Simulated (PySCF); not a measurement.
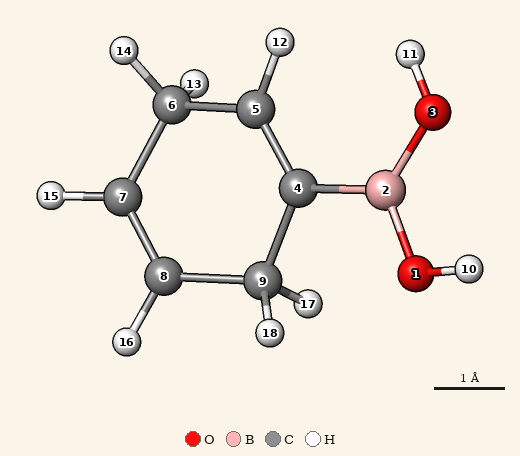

The structure as given in the input (ball-and-stick view, seen at a tilt; atoms are numbered from 1 in the order of the input).

C$_{6}$H$_{9}$BO$_{2}$: excited-state calculation

System: C$_{6}$H$_{9}$BO$_{2}$.
Method: TDDFT PBE0/def2-SVPD, vertical, gas phase, core orbitals frozen in the response (PySCF 2.14.0).

The geometry comes from this level: GFN2-xTB.

### Input
```
{"job": {"kind": "uv", "xc": "PBE0", "basis": "def2-SVPD", "nstates": 6, "ntriplets": 2}, "charge": 0, "multiplicity": 1}
O      2.465127    -1.721309    -0.264394
B      2.083672    -0.431909    -0.404184
O      3.066100     0.503982    -0.544569
C      0.541512    -0.095496    -0.399416
C      0.071879     1.150399    -0.349996
C     -1.382503     1.506310    -0.323560
C     -2.226091     0.344240     0.102905
C     -1.787093    -0.900399     0.050915
C     -0.420082    -1.256945    -0.439609
H      3.415275    -1.842359    -0.276241
H      2.772078     1.406950    -0.646225
H      0.750218     1.995818    -0.311769
H     -1.692122     1.836624    -1.324472
H     -1.544982     2.356390     0.347400
H     -3.218681     0.576995     0.462554
H     -2.411794    -1.723678     0.368854
H     -0.485210    -1.619950    -1.472610
H     -0.006063    -2.079347     0.148001
```

The first line tells a small driver script what to run in PySCF; the rest is the geometry in Å.

Hardware: 1 CPU thread, shared host.

Command:
```bash
OMP_NUM_THREADS=1 python <driver script> task.json out
```

### Log
```
coarse grid: 15360 points
cycle   1  E = -408.4781969000  dE =  1.369e+00  |g| = 8.504e-01  |ddm| = 9.344e+00
cycle   2  E = -408.3466528445  dE =  1.315e-01  |g| = 1.195e+00  |ddm| = 3.289e+00
cycle   3  E = -408.6253682992  dE = -2.787e-01  |g| = 9.544e-02  |ddm| = 1.643e+00
cycle   4  E = -408.6268737095  dE = -1.505e-03  |g| = 5.439e-02  |ddm| = 3.147e-01
cycle   5  E = -408.6275903418  dE = -7.166e-04  |g| = 1.663e-02  |ddm| = 1.882e-01
cycle   6  E = -408.6276546206  dE = -6.428e-05  |g| = 5.896e-03  |ddm| = 4.506e-02
cycle   7  E = -408.6276636100  dE = -8.989e-06  |g| = 6.515e-04  |ddm| = 1.851e-02
final grid: 149224 points
cycle   8  E = -408.6983496009  dE = -4.754e-05  |g| = 9.137e-03  |ddm| = 2.578e-01
cycle   9  E = -408.6983339076  dE =  1.569e-05  |g| = 1.254e-02  |ddm| = 6.015e-02
cycle  10  E = -408.6983697186  dE = -3.581e-05  |g| = 8.536e-04  |ddm| = 3.072e-02
cycle  11  E = -408.6983698664  dE = -1.479e-07  |g| = 2.738e-04  |ddm| = 2.336e-03
cycle  12  E = -408.6983698822  dE = -1.573e-08  |g| = 7.339e-05  |ddm| = 1.119e-03
cycle  13  E = -408.6983698830  dE = -8.207e-10  |g| = 4.504e-05  |ddm| = 2.524e-04
cycle  14  E = -408.6983698835  dE = -5.248e-10  |g| = 6.781e-06  |ddm| = 1.130e-04
```

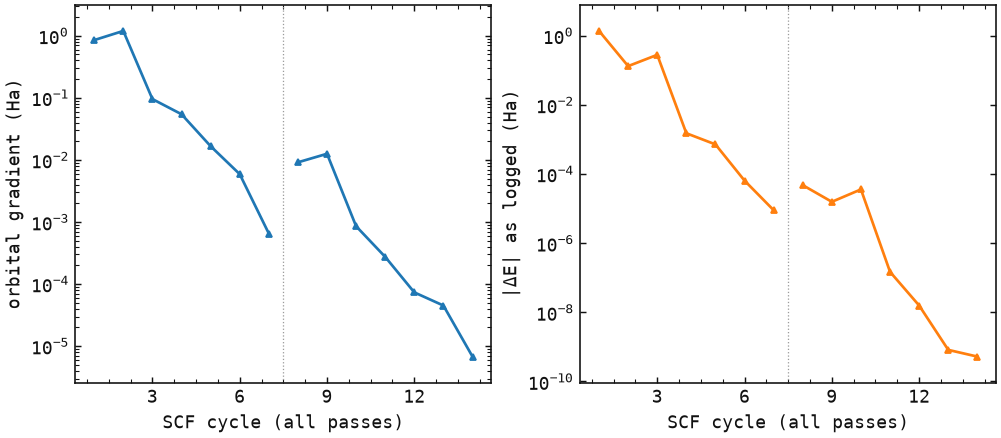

Convergence of the self-consistent field: orbital gradient and size of the energy change against the SCF cycle. The dotted line marks the change from a coarse to the final integration grid. The first 7 cycles use a coarse grid, the final grid takes over at cycle 8, and the field converges after 14 cycles in all.

```
converged SCF energy = -408.6983698835

Static polarisability (au): isotropic 87.588, principal 61.275 90.828 110.662

Singlet excitations
state   eV       nm        f      main configurations
  1   5.3173    233.2   0.01666   H->L 0.94
  2   5.9854    207.1   0.00133   H->L+1 0.92
  3   6.2243    199.2   0.02523   H-1->L 0.61, H->L+2 0.32
  4   6.5017    190.7   0.00222   H-2->L 0.95
  5   6.6002    187.8   0.00508   H-1->L+1 0.77, H->L+4 0.17
  6   6.7860    182.7   0.20256   H->L+2 0.36, H-1->L+2 0.29, H-1->L 0.22

Triplet excitations (Tamm-Dancoff, eV): 3.9067 4.3635
```

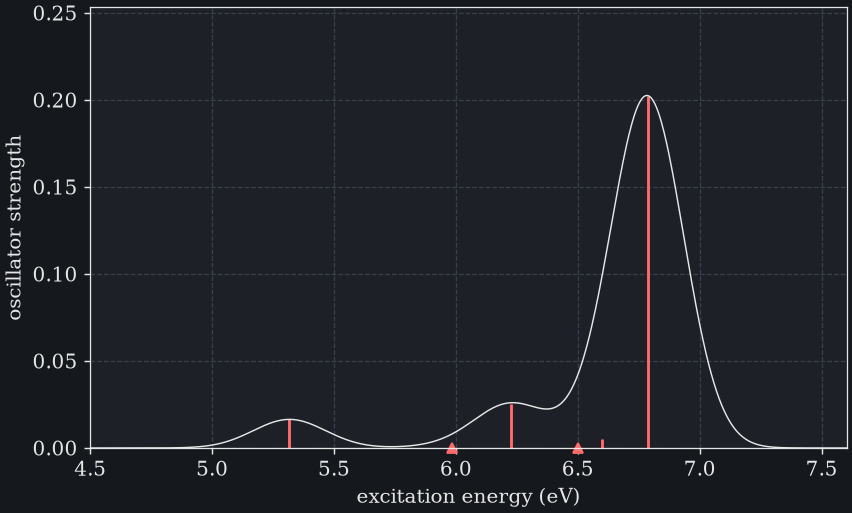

Computed excitations as sticks (degenerate states added up, dark ones marked on the axis), with a Gaussian envelope of 0.35 eV full width at half maximum, scaled to the tallest. Of the 6 states the lowest lies at 5.32 eV (f = 0.017); the strongest line is at 6.79 eV, or 183 nm (f = 0.203).

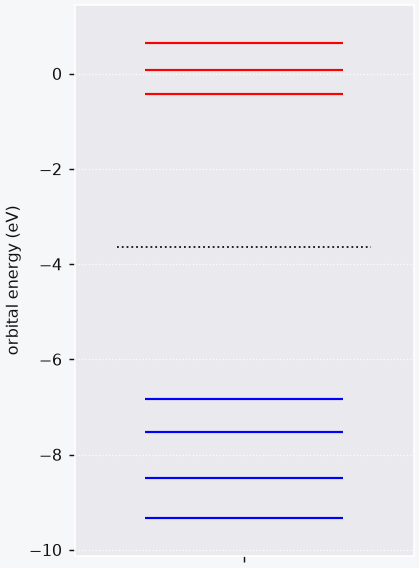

Orbital energies near the frontier; the dotted line parts filled from empty levels, and levels within 0.02 eV of each other stand side by side. Highest filled −6.83 eV, lowest empty −0.43 eV, 6.40 eV apart.

### Results in brief

| quantity | value |
| --- | --- |
| outcome | converged |
| total energy | −408.698370 hartree |
| HOMO | −6.83 eV |
| LUMO | −0.43 eV |
| dipole moment | 1.37 D |
| mean polarisability | 87.59 a.u. |
| lowest singlet excitation | 5.32 eV |
| wall time | 41 s |
| peak memory | 1 GiB |

Hardware used: one thread of AMD EPYC 7B13. The machine was shared with other jobs.
